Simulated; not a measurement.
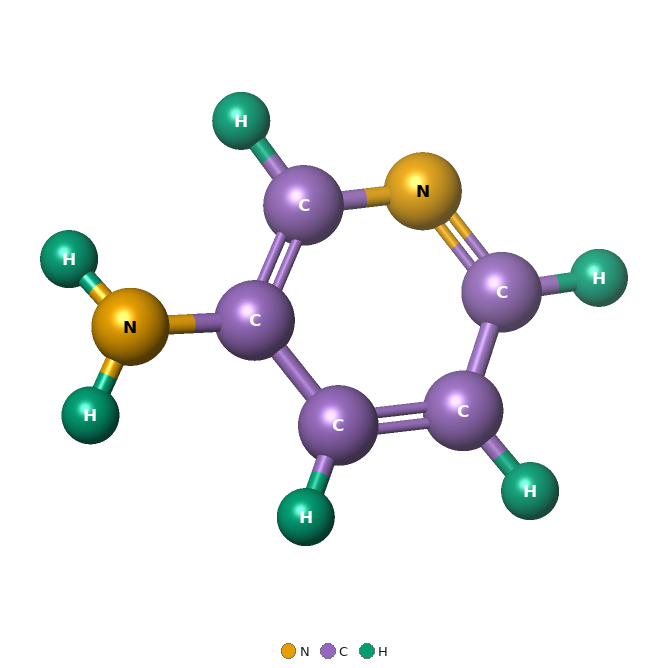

The picture shows the input geometry.

Input:

```yaml
crystal:
  periodic: [false, false, false]
  atoms:
    - {symbol: N, position_ang: [0.398235, -1.138440, 1.809282]}
    - {symbol: C, position_ang: [0.131789, -0.358490, 0.699788]}
    - {symbol: C, position_ang: [0.281414, -0.844035, -0.596745]}
    - {symbol: C, position_ang: [0.053969, 0.006930, -1.662074]}
    - {symbol: C, position_ang: [-0.315366, 1.319727, -1.412849]}
    - {symbol: N, position_ang: [-0.462806, 1.797128, -0.181735]}
    - {symbol: C, position_ang: [-0.245745, 0.981916, 0.835547]}
    - {symbol: H, position_ang: [0.310341, -2.132461, 1.678368]}
    - {symbol: H, position_ang: [-0.016746, -0.823742, 2.670803]}
    - {symbol: H, position_ang: [0.576305, -1.875348, -0.763128]}
    - {symbol: H, position_ang: [0.162523, -0.346541, -2.680722]}
    - {symbol: H, position_ang: [-0.500714, 2.011269, -2.228748]}
    - {symbol: H, position_ang: [-0.373188, 1.402075, 1.832212]}
basis:
  gaussian: {orbitals: def2-SVP}
magnetization: {spin_polarized: true, initial_magnetization: 0}
hamiltonian: {xc: {name: BLYP}, dispersion: d3bjatm}
md: {timestep: 0.5 fs, n_steps: 30, ensemble: nve, temperature: 1500, initial_velocities: maxwell_boltzmann, seed: 579}
```

Command:

```sh
dft run in.yaml --threads 2 --pin off --events-out ev --progress --plain --max-ram 32768MiB --backend cpu
```

Result (its end):

```
mean field -8252.21882520 eV, -303.2634482714 hartree, gradient 2.2e-5 eV, S^2 0.000000; 1 other end points of the search recorded, 0 dependent functions left out
the calculation of the forces begins
reference -8252.21915354 eV, -303.2634603376 hartree; 25, 25 occupied and 103, 103 virtual orbitals, 1482 factors
md step    30: t =    15.00 fs  T =   826.6 K  F+E_penalty+E_count = -8252.90886533 eV  E_kin = 1.175323 eV  conserved = -8251.73354281 eV  (38 SCF iters, 3 dispersion substeps)
Total energy: -8252.90919367 eV, -303.2888188444 hartree
Atom 0 at     0.314439    -1.234135     1.843048 Å, force     0.133784     0.133762     0.597156 eV/Å
Atom 1 at     0.220857    -0.343343     0.789321 Å, force    -1.299663    -0.837616    -1.834004 eV/Å
Atom 2 at     0.307966    -0.845880    -0.590527 Å, force     0.228787     1.905658     1.083279 eV/Å
Atom 3 at     0.078533     0.023266    -1.661443 Å, force    -0.064503    -0.149167    -2.098967 eV/Å
Atom 4 at    -0.515387     1.356175    -1.523134 Å, force     3.566135    -0.956070     1.383364 eV/Å
Atom 5 at    -0.472299     1.793785    -0.241534 Å, force    -0.193615     0.218121     1.844440 eV/Å
Atom 6 at    -0.131051     1.024899     0.882481 Å, force    -1.014698     1.181399    -1.233555 eV/Å
Atom 7 at     0.299110    -2.241055     1.633555 Å, force     0.032026     0.393451    -0.044957 eV/Å
Atom 8 at    -0.185117    -0.996630     2.712990 Å, force     0.309407    -0.015966    -0.310808 eV/Å
Atom 9 at     0.751820    -1.813720    -0.755304 Å, force     0.173156    -0.809907    -0.187555 eV/Å
Atom 10 at     0.441965    -0.341518    -2.695135 Å, force    -0.815324     0.380617     1.101407 eV/Å
Atom 11 at    -0.287648     2.167370    -2.313765 Å, force    -1.204452    -1.085728     0.651724 eV/Å
Atom 12 at    -0.218950     1.537393     1.894583 Å, force     0.148960    -0.358556    -0.951524 eV/Å
Dipole moment:     0.084382    -0.695793     0.323830 e Å
```

Self-consistency was reached.

The run behind this (13 atoms in its input) took 1.8 min of wall time on 2 threads of AMD EPYC 7R13. The host was shared, and the program was a development build.
